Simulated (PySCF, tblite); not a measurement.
# C5H11GaO2: geometry, infrared bands and NMR shifts

What infrared bands and NMR shifts should C5H11GaO2 (`C[O][GaH2-][O+]1CC=CC1`) show?

Computed with tblite 0.8.0 and PySCF 2.14.0, with density-fitted response routines of our own, on a single molecule in the gas phase. Atoms are numbered from 0 throughout.

### 1 The molecule as given

19 atoms, charge 0, multiplicity 1; geometry from: force field or distance geometry start.

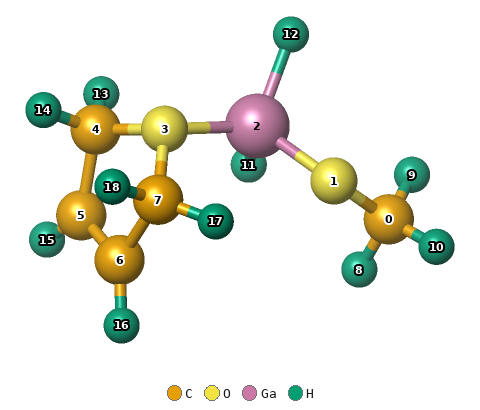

The starting geometry (carbon amber, oxygen yellow, gallium pink, hydrogen teal), atoms numbered.

### 2 Relaxing the molecule with GFN2-xTB

What the job is given:

```
{"job": {"kind": "relax", "xc": "GFN2-xTB", "basis": "xTB"}, "charge": 0, "multiplicity": 1}
C      3.027800    -0.267500     0.042200
O      1.997700     0.598000     0.429300
Ga     0.706800     0.744400    -0.834600
O     -0.886500     1.011400     0.019000
C     -1.966500     0.469400    -0.643500
C     -2.035300    -0.941400    -0.189200
C     -1.394700    -1.009900     0.999900
C     -0.926300     0.395400     1.274600
H      2.667200    -1.325200    -0.008200
H      3.386400     0.030600    -0.967100
H      3.819600    -0.254100     0.786100
H      0.732500    -0.562500    -1.735800
H      1.115000     2.026800    -1.745500
H     -1.868900     0.495900    -1.746300
H     -2.906400     0.964900    -0.270400
H     -2.499600    -1.775600    -0.682000
H     -1.253800    -1.892000     1.628100
H      0.032000     0.410200     1.804800
H     -1.756800     0.890500     1.831200
```

Launch:

```bash
> OMP_NUM_THREADS=1 python probes_run.py task.json out
```

One launch serves the whole session: the jobs run in the order shown.

The program printed:

```text
step      E/eV     max force
  0    -696.98306    2.744
  1    -697.22957    2.090
  2    -697.39108    1.149
  3    -697.48371    0.600
  4    -697.53512    0.594
  5    -697.56337    0.474
  6    -697.58413    0.330
  7    -697.59711    0.352
  8    -697.60934    0.313
  9    -697.62249    0.443
 10    -697.63852    0.454
 11    -697.65709    0.321
 12    -697.67673    0.350
 13    -697.69571    0.359
 14    -697.71177    0.382
 15    -697.72315    0.314
 16    -697.73161    0.231
 17    -697.73946    0.260
 18    -697.74741    0.303
 19    -697.75598    0.281
 20    -697.76453    0.211
 21    -697.77272    0.214
 22    -697.78205    0.292
 23    -697.79366    0.402
 24    -697.80520    0.339
 25    -697.81407    0.247
 26    -697.82117    0.241
 27    -697.82761    0.245
 28    -697.83315    0.220
 29    -697.83767    0.162
 30    -697.84162    0.188
 31    -697.84731    0.275
 32    -697.85669    0.324
 33    -697.87438    0.236
 34    -697.88341    0.264
 35    -697.89134    0.249
 36    -697.90049    0.307
 37    -697.90906    0.265
 38    -697.91837    0.154
 39    -697.92201    0.138
 40    -697.92561    0.118
 41    -697.92802    0.102
 42    -697.93047    0.109
 43    -697.93223    0.185
 44    -697.93437    0.105
 45    -697.93662    0.122
 46    -697.93874    0.109
 47    -697.94089    0.118
 48    -697.94326    0.116
 49    -697.94558    0.095
 50    -697.94800    0.122
 51    -697.95042    0.135
 52    -697.95301    0.128
 53    -697.95578    0.118
 54    -697.95848    0.119
 55    -697.96098    0.105
 56    -697.96332    0.107
 57    -697.96577    0.123
 58    -697.96867    0.147
 59    -697.97253    0.157
 60    -697.97744    0.174
 61    -697.98290    0.156
 62    -697.98752    0.155
 63    -697.99124    0.140
 64    -697.99357    0.090
 65    -697.99553    0.085
 66    -697.99679    0.073
 67    -697.99782    0.070
 68    -697.99861    0.067
 69    -697.99935    0.059
 70    -698.00008    0.057
 71    -698.00087    0.058
 72    -698.00166    0.069
 73    -698.00238    0.061
 74    -698.00309    0.065
 75    -698.00378    0.055
 76    -698.00451    0.055
 77    -698.00516    0.058
 78    -698.00596    0.074
 79    -698.00677    0.075
 80    -698.00750    0.066
 81    -698.00813    0.062
 82    -698.00866    0.053
 83    -698.00909    0.043
 84    -698.00942    0.039
 85    -698.00973    0.046
 86    -698.01006    0.048
 87    -698.01038    0.042
 88    -698.01069    0.031
 89    -698.01100    0.034
 90    -698.01137    0.046
 91    -698.01186    0.049
 92    -698.01251    0.060
 93    -698.01332    0.078
 94    -698.01426    0.079
 95    -698.01526    0.075
 96    -698.01614    0.074
 97    -698.01683    0.060
 98    -698.01735    0.056
 99    -698.01786    0.081
100    -698.01846    0.078
101    -698.01936    0.055
102    -698.01986    0.049
103    -698.02042    0.049
104    -698.02088    0.043
105    -698.02134    0.044
106    -698.02179    0.045
107    -698.02219    0.065
108    -698.02267    0.065
109    -698.02316    0.089
110    -698.02361    0.050
111    -698.02399    0.040
112    -698.02454    0.045
113    -698.02498    0.042
114    -698.02542    0.042
115    -698.02576    0.048
116    -698.02607    0.057
117    -698.02634    0.050
118    -698.02679    0.049
119    -698.02735    0.051
120    -698.02803    0.061
121    -698.02852    0.061
122    -698.02923    0.046
123    -698.02974    0.037
124    -698.03012    0.037
125    -698.03035    0.032
126    -698.03049    0.023
127    -698.03058    0.022
128    -698.03065    0.018
129    -698.03072    0.025
130    -698.03080    0.026
131    -698.03088    0.021
132    -698.03096    0.020
133    -698.03104    0.017
134    -698.03110    0.016
135    -698.03118    0.020
136    -698.03129    0.024
137    -698.03143    0.027
138    -698.03160    0.038
139    -698.03176    0.037
140    -698.03192    0.027
141    -698.03207    0.032
142    -698.03227    0.036
143    -698.03251    0.036
144    -698.03276    0.034
145    -698.03297    0.030
146    -698.03318    0.039
147    -698.03344    0.045
148    -698.03378    0.044
149    -698.03406    0.084
150    -698.03452    0.063
151    -698.03500    0.051
152    -698.03604    0.131
153    -698.03673    0.076
154    -698.03752    0.053
155    -698.03205    0.411
156    -698.03899    0.049
157    -698.03970    0.040
158    -698.03360    0.412
159    -698.04077    0.041
160    -698.04143    0.040
161    -698.03667    0.377
162    -698.04257    0.039
163    -698.04320    0.042
164    -698.04307    0.245
165    -698.04461    0.052
166    -698.04508    0.050
167    -698.04588    0.133
168    -698.04665    0.055
169    -698.04709    0.064
170    -698.04800    0.078
171    -698.04888    0.057
172    -698.04970    0.067
173    -698.05063    0.076
174    -698.05151    0.057
175    -698.05185    0.104
176    -698.05211    0.049
177    -698.05252    0.042
178    -698.05280    0.037
179    -698.05310    0.038
180    -698.05340    0.033
181    -698.05362    0.031
182    -698.05382    0.032
183    -698.05399    0.031
184    -698.05414    0.032
185    -698.05425    0.018
186    -698.05432    0.012
187    -698.05436    0.012
188    -698.05440    0.014
189    -698.05442    0.016
190    -698.05444    0.012
191    -698.05446    0.011
192    -698.05448    0.011
193    -698.05450    0.013
194    -698.05453    0.014
195    -698.05456    0.012
196    -698.05461    0.014
197    -698.05466    0.017
198    -698.05471    0.019
199    -698.05475    0.017
200    -698.05479    0.012
201    -698.05482    0.008
```

The steps of the relaxation: (not every step is listed)

```tsv
step	energy from step 0 (eV)	largest force (eV/Å)
0	0.0000	2.7438
1	-0.2465	2.0904
2	-0.4080	1.1490
3	-0.5006	0.6000
4	-0.5521	0.5944
5	-0.5803	0.4745
6	-0.6011	0.3300
7	-0.6141	0.3524
8	-0.6263	0.3134
26	-0.8381	0.2410
44	-0.9513	0.1055
62	-1.0045	0.1555
80	-1.0244	0.0665
98	-1.0343	0.0561
116	-1.0430	0.0574
134	-1.0480	0.0161
152	-1.0530	0.1314
170	-1.0649	0.0778
188	-1.0713	0.0137
196	-1.0716	0.0136
197	-1.0716	0.0170
198	-1.0716	0.0186
199	-1.0717	0.0173
200	-1.0717	0.0124
201	-1.0718	0.0081
```

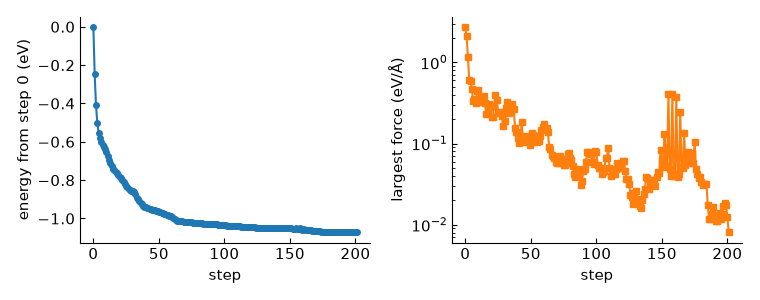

Energy and force, step by step.

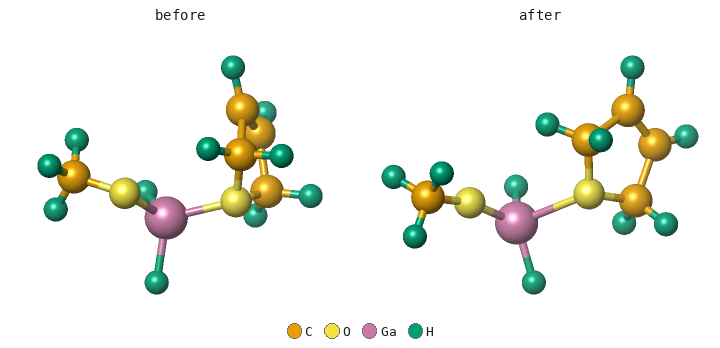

Before and after, at one scale.

Distances of close pairs at the start and the end, largest changes first:

```tsv
bond	before (Å)	after (Å)	change (Å)
Ga2–O3	1.827	2.141	+0.313
O1–Ga2	1.813	1.711	-0.102
Ga2–H12	1.625	1.545	-0.080
O3–C4	1.378	1.430	+0.052
Ga2–H11	1.588	1.544	-0.043
O3–C7	1.399	1.431	+0.032
C5–C6	1.352	1.321	-0.031
C4–H14	1.126	1.101	-0.025
```

The next job starts from the end point, and lists it.

### 3 Harmonic vibrations with GFN2-xTB

What the job is given:

```
{"job": {"kind": "ir", "xc": "GFN2-xTB", "basis": "xTB"}, "charge": 0, "multiplicity": 1}
C      3.460908     0.213448     0.251910
O      2.222782     0.153380    -0.409164
Ga     0.849475     0.337508    -1.412869
O     -0.701224     0.583319     0.042005
C     -2.016056     0.641575    -0.517664
C     -2.718285    -0.550613     0.053406
C     -1.972870    -1.096559     0.997905
C     -0.704126    -0.319229     1.152975
H      4.079841    -0.642838    -0.032867
H      3.995223     1.132481    -0.001800
H      3.304901     0.189604     1.335702
H      0.395200    -1.014157    -2.005748
H      0.608326     1.678165    -2.141909
H     -1.931053     0.617977    -1.610659
H     -2.505017     1.581581    -0.219824
H     -3.687406    -0.860247    -0.288705
H     -2.195424    -1.953431     1.604881
H      0.199525    -0.935264     1.101298
H     -0.694523     0.252550     2.093666
```

The program printed:

```text
mode    cm-1     km/mol
  1      27.2      0.48
  2      42.7      0.90
  3      61.7      0.21
  4      66.8      0.53
  5      98.7     11.22
  6     118.2      4.06
  7     126.4      1.98
  8     157.4      1.81
  9     222.6     66.41
 10     379.0      3.40
 11     395.4    105.41
 12     445.9     35.33
 13     462.8     14.80
 14     568.3    256.50
 15     691.8     10.08
 16     720.1    199.88
 17     730.4     41.53
 18     772.8      1.60
 19     853.6      0.03
 20     920.9     70.25
 21     959.4      0.11
 22     989.0      2.37
 23    1001.2     19.07
 24    1034.9      2.08
 25    1069.6     60.27
 26    1080.4      0.90
 27    1119.3    201.12
 28    1139.6      2.10
 29    1143.2      9.46
 30    1148.0      2.30
 31    1152.1      1.96
 32    1245.2      5.03
 33    1286.0      0.85
 34    1289.5      0.74
 35    1419.1      1.80
 36    1448.9      2.72
 37    1451.5      1.43
 38    1487.1      0.86
 39    1489.9      1.44
 40    1689.2      0.54
 41    1694.4    745.04
 42    1737.3     37.36
 43    2858.3     19.37
 44    2861.0     42.88
 45    2905.6     20.68
 46    2916.4     64.50
 47    2928.1     14.65
 48    2930.7     42.36
 49    2947.7     53.01
 50    3147.1      1.87
 51    3162.3     13.87
```

The strongest bands and the atoms that carry them (share of the mass-weighted mode):

```tsv
cm⁻¹	km/mol	atoms
223	66.4	O3 50 %, Ga2 20 %
395	105.4	H12 42 %, H11 39 %
568	256.5	H11 55 %, H12 40 %
720	199.9	H11 46 %, H12 44 %
921	70.2	O3 34 %, C7 22 %, C4 22 %
1119	201.1	O1 54 %, C0 41 %
1694	745.0	H12 53 %, H11 45 %
2916	64.5	H10 82 %
```

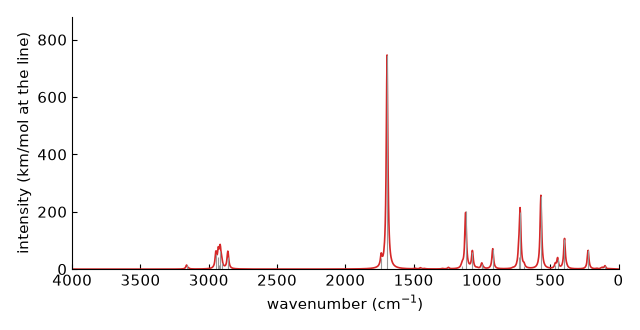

The infrared spectrum from these modes, unscaled. Lines are broadened to a width of 14 cm⁻¹ (Lorentzian).

### 4 Shielding tensors: PBE0/pcSseg-1

The job, as its differences from that of step 3:

```diff
@@ -1,2 +1,2 @@
-{"job": {"kind": "ir", "xc": "GFN2-xTB", "basis": "xTB"}, "charge": 0, "multiplicity": 1}
+{"job": {"kind": "nmr", "xc": "PBE0", "basis": "pcSseg-1"}, "charge": 0, "multiplicity": 1}
 C      3.460908     0.213448     0.251910
```

With the program's defaults for keys left out, this is: GIAO PBE0/pcSseg-1 NMR shielding, non-relativistic, gas phase.

The program printed:

```text
coarse grid: 70872 points
cycle   1  E = -2271.3230356758  dE =  5.317e-01  |g| = 1.256e+00  |ddm| = 3.900e+00
cycle   2  E = -2270.9422045601  dE =  3.808e-01  |g| = 1.903e+00  |ddm| = 2.332e+00
cycle   3  E = -2271.4973919330  dE = -5.552e-01  |g| = 3.081e-01  |ddm| = 1.867e+00
cycle   4  E = -2271.5130235417  dE = -1.563e-02  |g| = 9.395e-02  |ddm| = 2.618e-01
cycle   5  E = -2271.5139938840  dE = -9.703e-04  |g| = 2.220e-02  |ddm| = 6.831e-02
cycle   6  E = -2271.5140699944  dE = -7.611e-05  |g| = 8.767e-03  |ddm| = 1.854e-02
cycle   7  E = -2271.5140832613  dE = -1.327e-05  |g| = 1.553e-03  |ddm| = 6.869e-03
cycle   8  E = -2271.5140836685  dE = -4.072e-07  |g| = 5.737e-04  |ddm| = 1.654e-03
final grid: 150840 points
cycle   9  E = -2271.5140982754  dE = -1.184e-07  |g| = 7.785e-04  |ddm| = 3.381e-03
cycle  10  E = -2271.5140980673  dE =  2.082e-07  |g| = 1.210e-03  |ddm| = 1.516e-03
cycle  11  E = -2271.5140984201  dE = -3.529e-07  |g| = 1.334e-04  |ddm| = 9.579e-04
cycle  12  E = -2271.5140984245  dE = -4.333e-09  |g| = 1.009e-05  |ddm| = 1.052e-04
cycle  13  E = -2271.5140984245  dE = -1.091e-11  |g| = 8.380e-06  |ddm| = 1.813e-05
converged SCF energy = -2271.5140984245

GIAO shielding tensors (ppm)
atom      isotropic    diamagn.    paramagn.     s11        s22        s33       span
  0 C      128.041     238.246    -110.205     97.911    102.657    183.555     85.644
  1 O      325.426     406.708     -81.282    231.317    303.242    441.719    210.402
  2 Ga    1481.775    2642.261   -1160.486   1295.934   1490.889   1658.503    362.569
  3 O      297.475     402.289    -104.814    206.191    313.320    372.914    166.723
  4 C      108.276     242.992    -134.716     66.450    104.335    154.043     87.593
  5 C       53.022     258.246    -205.223    -54.307     69.886    143.488    197.795
  6 C       52.522     257.946    -205.424    -55.169     69.537    143.197    198.366
  7 C      107.306     244.870    -137.565     66.284    101.572    154.061     87.777
  8 H       27.286      27.200       0.086     22.731     24.646     34.481     11.750
  9 H       27.343      27.112       0.231     22.874     24.701     34.454     11.580
 10 H       27.440      29.494      -2.054     22.454     25.517     34.350     11.896
 11 H       27.401      31.221      -3.820     20.564     23.362     38.278     17.714
 12 H       27.130      30.524      -3.394     20.152     22.593     38.644     18.492
 13 H       26.598      29.790      -3.192     21.509     26.378     31.908     10.400
 14 H       26.834      28.103      -1.269     22.303     25.041     33.158     10.855
 15 H       25.670      29.906      -4.237     24.034     25.047     27.928      3.894
 16 H       25.646      30.494      -4.848     24.068     25.156     27.714      3.646
 17 H       26.217      31.929      -5.712     20.474     27.836     30.341      9.866
 18 H       26.813      29.856      -3.043     22.615     25.095     32.730     10.115
```

It took 82 s on 1 thread of Arm Neoverse N1, shared host; peak memory 0.97 GiB.

Shifts follow as δ = σ(reference) − σ, with reference shieldings (ppm) from runs at the same level and on the same kind of geometry: ¹H TMS 31.72, ¹³C TMS 186.9, ¹⁷O H2O 336.1. The references are single molecules in the gas phase, so shifts against H2O, NH3, PH3, H3PO4 or CFCl3 are not on the usual liquid scales and can be off by tens of ppm. Atoms listed in one row are averaged.

```tsv
atoms	environment	σ (ppm)	δ (ppm)
C5, C6	alkene CH	52.8	134.2
C4, C7	allylic sp3 CH2 bonded to O	107.8	79.1
C0	methyl carbon bonded to O	128.0	58.9
H15, H16	hydrogen on an alkene CH	25.66	6.06
H13, H14, H17, H18	hydrogen on an allylic sp3 CH2 bonded to O	26.62	5.10
H11, H12	hydrogen on a Ga bonded to 2 O	27.27	4.45
H8, H9, H10	hydrogen on a methyl carbon bonded to O	27.36	4.36
O3	donor oxygen of a Lewis adduct	297.5	38.6
O1	oxygen bonded to C, Ga	325.4	10.7
Ga2	Ga bonded to 2 O, 2 H	1482	–
```

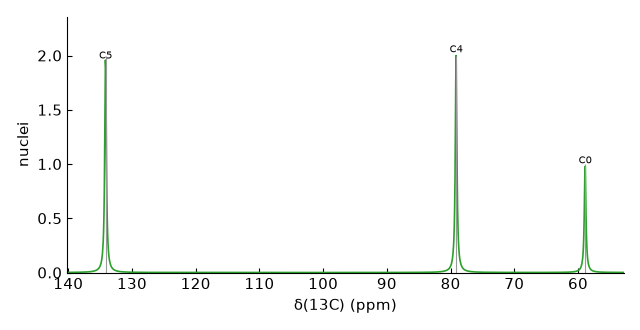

¹³C lines at the computed shifts, without couplings. Lines are broadened to a width of 0.30 ppm (Lorentzian).

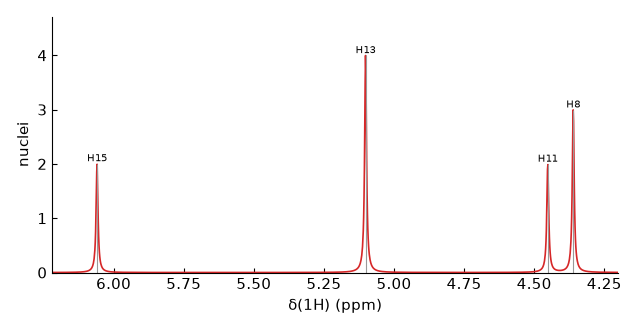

¹H lines at the computed shifts, without couplings. Lines are broadened to a width of 0.01 ppm (Lorentzian).

Charges from the same density, by scheme (e):

```tsv
atoms	Mulliken	IAO	Hirshfeld	ESP fit
C0	0.05	-0.18	-0.04	-0.08
O1	-0.80	-0.64	-0.31	-0.42
Ga2	0.75	0.62	0.36	0.68
O3	-0.63	-0.32	-0.07	-0.40
C4, C7	0.13	-0.06	0.02	0.27
C5, C6	-0.18	-0.16	-0.05	-0.25
```

ESP fit charges:

C0 -0.08; O1 -0.42; Ga2 0.68; O3 -0.40; C4 0.25; C5 -0.21; C6 -0.30; C7 0.30; H8 0.06; H9 0.07; H10 0.05; H11 -0.27; H12 -0.27; H13 0.04; H14 0.06; H15 0.16; H16 0.18; H17 0.04; H18 0.05

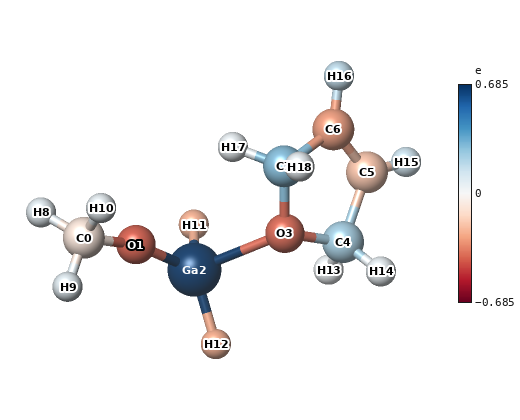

ESP fit charges, as colours on the atoms.

Mayer bond orders: C0–O1 0.92, O1–Ga2 0.76, Ga2–O3 0.19, O3–C4 0.84, C4–C5 1.05, C5–C6 1.87, C6–C7 1.05, C7–O3 0.84.

Ring of atoms O3, C4, C5, C6, C7: NICS(0) -5.2, NICS(1) -3.1, NICS(1)zz -5.0 ppm (means of both faces).

### 5 Results

| quantity | value |
| --- | --- |
| strongest single infrared mode (GFN2-xTB) | 1694 cm⁻¹, 745 km/mol |
| zero-point energy (GFN2-xTB) | 89.5 kcal/mol |
| ¹³C shifts against TMS (PBE0/pcSseg-1, means over atoms taken as alike) | 134.2, 79.1, 58.9 ppm |
| ¹H shifts against TMS (PBE0/pcSseg-1, means over atoms taken as alike) | 6.06, 5.10, 4.45, 4.36 ppm |
| ¹⁷O shifts against H2O (PBE0/pcSseg-1) | 38.6, 10.7 ppm |
| shieldings of Ga (PBE0/pcSseg-1) | Ga2 1481.8 ppm |

In words: Over 201 steps the energy fell by 1.072 eV; of the close pairs, Ga2–O3 changed most, 1.827 to 2.141 Å. All 51 modes are real, so the xTB geometry is a minimum. The strongest single mode, at 1694 cm⁻¹, moves mainly H12 and H11. GFN2-xTB is a fitted tight-binding method: band positions and strengths are rough. Its intensities can rank the bands wrongly. C5, C6 (mean) (alkene CH) lies farthest downfield among carbon, at 134.2 ppm; the olefinic region. H15, H16 (mean) (hydrogen on an alkene CH) lies farthest downfield among hydrogen, at 6.06 ppm; olefinic region. At PBE0/pcSseg-1: Shielding is most anisotropic at Ga2 (span 363 ppm, paramagnetic term -1160 ppm). Spin-orbit coupling is left out, which matters for shieldings and couplings at and beside the heavy atoms.
